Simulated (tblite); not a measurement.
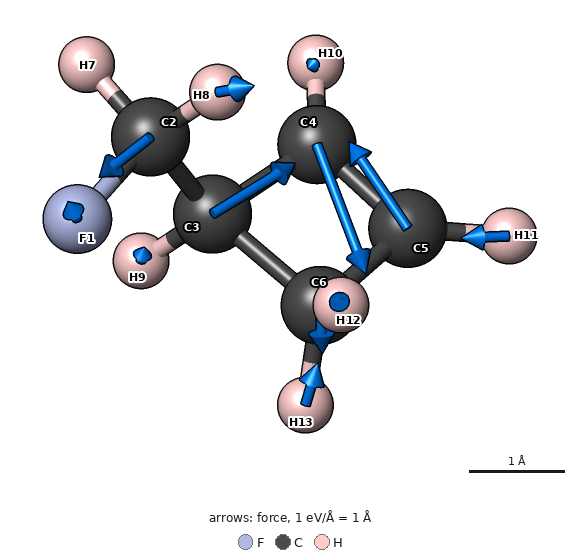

Starting geometry of C₅H₇F with the computed forces as blue arrows. Style: ball-and-stick. Shown at a tilt.

All numbers below come from tblite 0.8.0, GFN2-xTB geometry optimisation, gas phase. 

> Is this structure relaxed? If not, where do the atoms go?

It isn't relaxed: the largest force vector, on C4, is 1.57 eV/Å. The final displacements have little in common with the starting forces (cosine between the two patterns 0.29). The energy falls by 1.60 kcal/mol in 41 geometry steps. The atom that moves furthest after the best rigid fit is F1 (0.092 Å). Largest moves by element: F 0.092 Å, H 0.067 Å, C 0.037 Å. Near-neighbour distances that change, for instance: C3–C4 1.538 → 1.508 Å, C4–C5 1.353 → 1.329 Å, C6–H13 1.107 → 1.089 Å, C2–H8 1.079 → 1.095 Å. Among the angles between lasting bonds that change: F1–C2–C3 107.3° → 110.8°, C3–C2–H8 113.7° → 111.3°.

The GFN2-xTB geometry optimisation behind this (13 atoms in its input) took 0.27 s on one thread of Arm Neoverse N1, with a peak memory of 0.18 GiB. The host was shared with other jobs.
